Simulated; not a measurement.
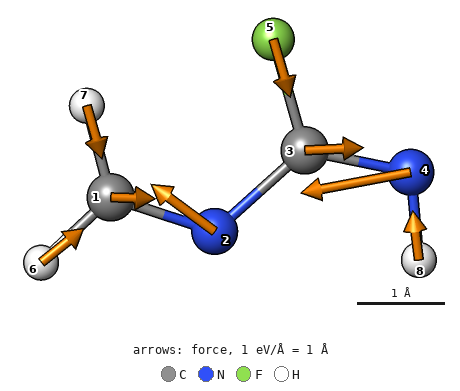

Starting geometry of C2H3FN2 with the computed forces as orange arrows. Style: ball-and-stick. Shown face on.

The start comes from PBE-D4/def2-SVP.

Theory: RKS PBE0-D4/def2-TZVP. Settings: force threshold 0.005 eV/Å; at most 150 steps.

> Is this structure relaxed? If not, where do the atoms go?

It isn't relaxed: the largest force vector, on N4, is 1.31 eV/Å. The final displacements follow the starting forces only in part (cosine between the two patterns 0.68). H6 moves most after the best rigid fit: 0.032 Å. Largest moves by element: H 0.032 Å, N 0.029 Å, F 0.024 Å, C 0.015 Å. Near-neighbour distances that change, for instance: C3–N4 1.268 → 1.249 Å, C1–H6 1.107 → 1.088 Å, C1–N2 1.283 → 1.266 Å, C3–F5 1.354 → 1.338 Å. The energy falls by 0.051 eV in 6 accepted moves (7 points after the start). The largest force component goes from 1.2 to 0.0011 eV/Å. The line search rejected the trial step at point 3 of the run, counted from 0.

Run time: the PBE0-D4/def2-TZVP relaxation behind this (8 atoms in its input) needed 29 s of wall time on 2 threads of Arm Neoverse V1. The command was `dft run in.yaml --threads 2 --pin off --events-out ev --progress --plain --max-ram 4352MiB`. The host was shared with other jobs. The program was a development build.
